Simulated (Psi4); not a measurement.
# Field calculation of SiHF$_{3}$

The run: field calculation of SiHF$_{3}$, SMILES [H][Si](F)(F)F. Method and program: HF/pcSseg-2, RHF, in an applied electric field (Psi4 1.11).

The geometry comes from this level: GFN2-xTB.

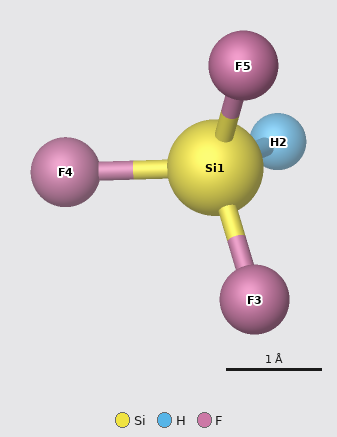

*The input geometry (ball-and-stick view, seen at a tilt; atoms are numbered from 1 in the order of the input).*

Key numbers

| quantity | value |
| --- | --- |
| outcome | converged |
| total energy | −588.191453 hartree |
| basis functions | 165 |
| HOMO | −15.87 eV |
| LUMO | 3.13 eV |
| dipole moment | 2.21 D |
| hardware | 1 thread of Intel Xeon (Granite Rapids), 192 GiB of memory available, shared host |
| wall time | 2.6 s |
| peak memory | 0.28 GiB |

Settings noted for this run: guess set to sap; e_convergence set to 1e-11.

Input (input.inp)
```
memory 1600 MB

molecule {
  0 1
  Si
  H 1 1.427327
  F 1 1.580169 2 113.15461
  F 1 1.580064 2 113.43282 3 -120.03154
  F 1 1.580085 2 113.3455 3 119.98501
  units angstrom
  symmetry c1
  no_reorient
  no_com
}

set {
  reference rhf
  perturb_h true
  perturb_with dipole
  perturb_dipole [0.0, 0.005, 0.0]
  guess sap
  e_convergence 1e-11
  maxiter 80
}

result = energy("hf/pcSseg-2")
print_variables()
```

Launch command:
```bash
psi4 -n 1 input.inp input.out
```

The program's output
```
Psi4 1.11 release

   => Loading Basis Set <=

    Name: PCSSEG-2
    Role: ORBITAL
    Keyword: BASIS

         ---------------------------------------------------------
                                   SCF
                              RHF Reference
                        1 Threads,   1525 MiB Core
         ---------------------------------------------------------

  ==> Geometry <==

    Molecular point group: c1
    Full point group: C1

    Geometry (in Angstrom), charge = 0, multiplicity = 1:

       Center              X                  Y                   Z               Mass
    ------------   -----------------  -----------------  -----------------  -----------------
         SI          -0.000316752582    -0.000503926881     0.397761234793    27.976926534650
         H           -0.000316752582    -0.000503926881     1.825088234793     1.007825032230
         F           -0.000316752582     1.452377930666    -0.223582773443    18.998403162730
         F           -1.255439036274    -0.726070629212    -0.230588395225    18.998403162730
         F            1.256239039728    -0.725538489710    -0.228386535899    18.998403162730

  Running in c1 symmetry.

  Rotational constants: A =      0.23858  B =      0.23801  C =      0.14046 [cm^-1]
  Rotational constants: A =   7152.32386  B =   7135.48718  C =   4210.85334 [MHz]
  Nuclear repulsion =  188.627859040932691

  Charge       = 0
  Multiplicity = 1
  Electrons    = 42
  Nalpha       = 21
  Nbeta        = 21

  ==> Algorithm <==

  SCF Algorithm Type is DF.
  DIIS enabled.
  MOM disabled.
  Fractional occupation disabled.
  Guess Type is SAP.
  Energy threshold   = 1.00e-11
  Density threshold  = 1.00e-06
  Integral threshold = 1.00e-12

  ==> Primary Basis <==

  Basis Set: PCSSEG-2
    Blend: PCSSEG-2
    Number of shells: 57
    Number of basis functions: 165
    Number of Cartesian functions: 186
    Spherical Harmonics?: true
    Max angular momentum: 3

   => Loading Basis Set <=

    Name: (PCSSEG-2 AUX)
    Role: JKFIT
    Keyword: DF_BASIS_SCF

  ==> Integral Setup <==

  DFHelper Memory: AOs need 0.080 GiB; user supplied 1.118 GiB.
  SCF_SUBTYPE=INCORE selected. In-core MEM_DF algorithm will be used.
  Using in-core AOs.

  ==> MemDFJK: Density-Fitted J/K Matrices <==

    J tasked:                   Yes
    K tasked:                   Yes
    wK tasked:                   No
    Memory [MiB]:              1144
    Algorithm:                 Core
    Schwarz Cutoff:           1E-12
    Mask sparsity (%):       4.8044
    Fitting Condition:        1E-10

   => Auxiliary Basis Set <=

  Basis Set: (PCSSEG-2 AUX)
    Blend: DEF2-UNIVERSAL-JKFIT
    Number of shells: 119
    Number of basis functions: 377
    Number of Cartesian functions: 454
    Spherical Harmonics?: true
    Max angular momentum: 4

  Perturbing V by 0.005000 mu(y).
  Minimum eigenvalue in the overlap matrix is 4.2297026235E-03.
  Reciprocal condition number of the overlap matrix is 8.3452162562E-04.
    Using symmetric orthogonalization.

  ==> Pre-Iterations <==

  ==> SAP guess <==

   => Molecular Quadrature <=

    Radial Scheme          =       TREUTLER
    Pruning Scheme         =           NONE
    Nuclear Scheme         =       TREUTLER

    Blocking Scheme        =         OCTREE
    BS radius alpha        =              1
    Pruning alpha          =              1
    Radial Points          =             75
    Spherical Points       =            302
    Total Points           =         109478
    Total Blocks           =            875
    Max Points             =            256
    Max Functions          =            152
    Weights Tolerance      =       1.00E-15

   -------------------------------------------------------
    Irrep   Nso     Nmo     Nalpha   Nbeta   Ndocc  Nsocc
   -------------------------------------------------------
     A        165     165      21      21      21       0
   -------------------------------------------------------
    Total     165     165      21      21      21       0
   -------------------------------------------------------

  ==> Iterations <==

                           Total Energy        Delta E     RMS |[F,P]|

   @DF-RHF iter   1:  -587.88763727690707   -5.87888e+02   6.93722e-03 DIIS/ADIIS
   @DF-RHF iter   2:  -588.16863223506255   -2.80995e-01   1.86999e-03 DIIS/ADIIS
   @DF-RHF iter   3:  -588.18937724361376   -2.07450e-02   5.50555e-04 DIIS/ADIIS
   @DF-RHF iter   4:  -588.19133940311906   -1.96216e-03   1.12737e-04 DIIS/ADIIS
   @DF-RHF iter   5:  -588.19144787920607   -1.08476e-04   1.54672e-05 DIIS
   @DF-RHF iter   6:  -588.19145266513272   -4.78593e-06   3.42367e-06 DIIS
   @DF-RHF iter   7:  -588.19145293003066   -2.64898e-07   8.20778e-07 DIIS
   @DF-RHF iter   8:  -588.19145294583177   -1.58011e-08   2.87347e-07 DIIS
   @DF-RHF iter   9:  -588.19145294709256   -1.26079e-09   1.02244e-07 DIIS
   @DF-RHF iter  10:  -588.19145294725183   -1.59275e-10   1.10696e-08 DIIS
   @DF-RHF iter  11:  -588.19145294725536   -3.52429e-12   1.61015e-09 DIIS
  Energy and wave function converged.

  ==> Post-Iterations <==

    Orbital Energies [Eh]
    ---------------------

    Doubly Occupied:

       1A    -68.892100     2A    -26.318581     3A    -26.305641
       4A    -26.305578     5A     -6.228075     6A     -4.337325
       7A     -4.337189     8A     -4.335966     9A     -1.640568
      10A     -1.611983    11A     -1.604228    12A     -0.833100
      13A     -0.751858    14A     -0.747439    15A     -0.735774
      16A     -0.700186    17A     -0.698213    18A     -0.672239
      19A     -0.666707    20A     -0.653042    21A     -0.583193

    Virtual:

      22A      0.115020    23A      0.115705    24A      0.140997
      25A      0.157968    26A      0.232341    27A      0.309247
      28A      0.313896    29A      0.423014    30A      0.483794
      31A      0.550090    32A      0.552983    33A      0.570192
      34A      0.587517    35A      0.608242    36A      0.717785
      37A      0.718565    38A      0.726151    39A      0.777690
      40A      0.781248    41A      0.783893    42A      0.873655
      43A      0.924559    44A      0.931673    45A      1.030483
      46A      1.030736    47A      1.042838    48A      1.138039
      49A      1.138703    50A      1.230392    51A      1.249892
      52A      1.250728    53A      1.477328    54A      1.684087
      55A      1.762572    56A      1.845567    57A      1.849778
      58A      1.917216    59A      1.917584    60A      1.983342
      61A      2.111338    62A      2.114771    63A      2.127847
      64A      2.250276    65A      2.253200    66A      2.309052
      67A      2.469534    68A      2.549500    69A      2.551770
      70A      2.613978    71A      2.675613    72A      2.684316
      73A      2.760193    74A      2.798519    75A      2.799753
      76A      2.805795    77A      3.068965    78A      3.069781
      79A      3.088675    80A      3.090731    81A      3.113707
      82A      3.118385    83A      3.559924    84A      3.568846
      85A      3.589647    86A      3.668505    87A      3.668799
      88A      3.810080    89A      3.813450    90A      3.915949
      91A      4.145549    92A      4.145986    93A      4.337800
      94A      4.344201    95A      4.374113    96A      4.575766
      97A      4.578588    98A      4.729937    99A      4.736326
     100A      4.745152   101A      4.747788   102A      4.753470
     103A      4.760692   104A      4.767215   105A      4.768659
     106A      4.771257   107A      4.834509   108A      4.839661
     109A      4.864616   110A      4.937405   111A      4.939486
     112A      5.035976   113A      5.174507   114A      5.177910
     115A      5.179231   116A      5.207850   117A      5.251150
     118A      5.251587   119A      5.303456   120A      5.305102
     121A      5.381541   122A      5.463273   123A      5.759700
     124A      6.664217   125A      6.672184   126A      8.085162
     127A      8.092204   128A      8.101404   129A      8.133129
     130A      8.137774   131A      8.161037   132A      8.381151
     133A      8.419543   134A      8.423421   135A      8.503466
     136A      8.555649   137A      8.559525   138A      8.625229
     139A      8.946468   140A      8.953745   141A     10.928202
     142A     10.949973   143A     10.958059   144A     11.006337
     145A     11.014383   146A     11.035094   147A     11.265277
     148A     11.713961   149A     11.722819   150A     15.037779
     151A     15.144248   152A     15.144803   153A     17.212797
     154A     44.187854   155A     44.197784   156A     44.207037
     157A     44.223485   158A     44.231662   159A     44.258861
     160A     44.609314   161A     44.621815   162A     44.623472
     163A     52.766409   164A     52.840032   165A     52.840279

    Final Occupation by Irrep:
              A
    DOCC [    21 ]
    NA   [    21 ]
    NB   [    21 ]

  @DF-RHF Final Energy:  -588.19145294725536

   => Energetics <=

    Nuclear Repulsion Energy =            188.6278590409326910
    One-Electron Energy =               -1195.7206497459658294
    Two-Electron Energy =                 418.9013377577778101
    Total Energy =                       -588.1914529472553568

Computation Completed

Properties will be evaluated at   0.000000,   0.000000,   0.000000 [a0]

Properties computed using the SCF density matrix

 Multipole Moments:

 ------------------------------------------------------------------------------------
     Multipole            Electronic (a.u.)      Nuclear  (a.u.)        Total (a.u.)
 ------------------------------------------------------------------------------------

 L = 1.  Multiply by 2.5417464519 to convert [e a0] to [Debye]
 Dipole X            :         -0.0004470           -0.0007597           -0.0012067
 Dipole Y            :         -0.0894745           -0.0012087           -0.0906831
 Dipole Z            :         -1.4985609            2.3635299            0.8649691
 Magnitude           :                                                    0.8697105

 ------------------------------------------------------------------------------------

	total time  =          1 seconds =       0.02 minutes

  Variable Map:
  ----------------------------------------------------------------------------
  "CURRENT ENERGY"           =>    -588.191452947255
  "CURRENT REFERENCE ENERGY" =>    -588.191452947255
  "DD SOLVATION ENERGY"      =>       0.000000000000
  "HF KINETIC ENERGY"        =>     588.315865697624
  "HF POTENTIAL ENERGY"      =>   -1176.507318644879
  "HF TOTAL ENERGY"          =>    -588.191452947255
  "HF VIRIAL RATIO"          =>       1.999788527290
  "NUCLEAR REPULSION ENERGY" =>     188.627859040933
  "ONE-ELECTRON ENERGY"      =>   -1195.720649745966
  "PCM POLARIZATION ENERGY"  =>       0.000000000000
  "PE ENERGY"                =>       0.000000000000
  "SCF ITERATION ENERGY"     =>    -588.191452947255
  "SCF ITERATIONS"           =>      11.000000000000
  "SCF TOTAL ENERGY"         =>    -588.191452947255
  "TWO-ELECTRON ENERGY"      =>     418.901337757778
  "XC GRID RADIAL POINTS"    =>      75.000000000000
  "XC GRID SPHERICAL POINTS" =>     302.000000000000
  "XC GRID TOTAL POINTS"     =>  109478.000000000000

  Array Variable Map:
  ----------------------------------------------------------------------------
  "CURRENT DIPOLE"           =>      -0.001206714012 ... 0.864969089320 1 by 3
  "SCF DIPOLE"               =>      -0.001206714012 ... 0.864969089320 1 by 3
  "SCF TOTAL ENERGIES"       =>    -587.887637276907 ... -588.191452947255 1 by 11

    Psi4 run time: 0:00:01.75
```

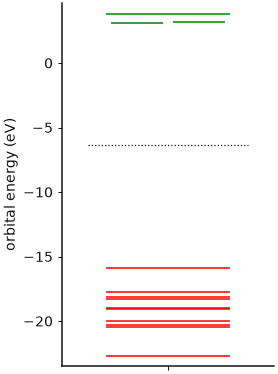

*Orbital energies near the frontier; the dotted line parts filled from empty levels, and levels within 0.02 eV of each other stand side by side.*

Highest filled −15.87 eV, lowest empty 3.13 eV, 19.00 eV apart.
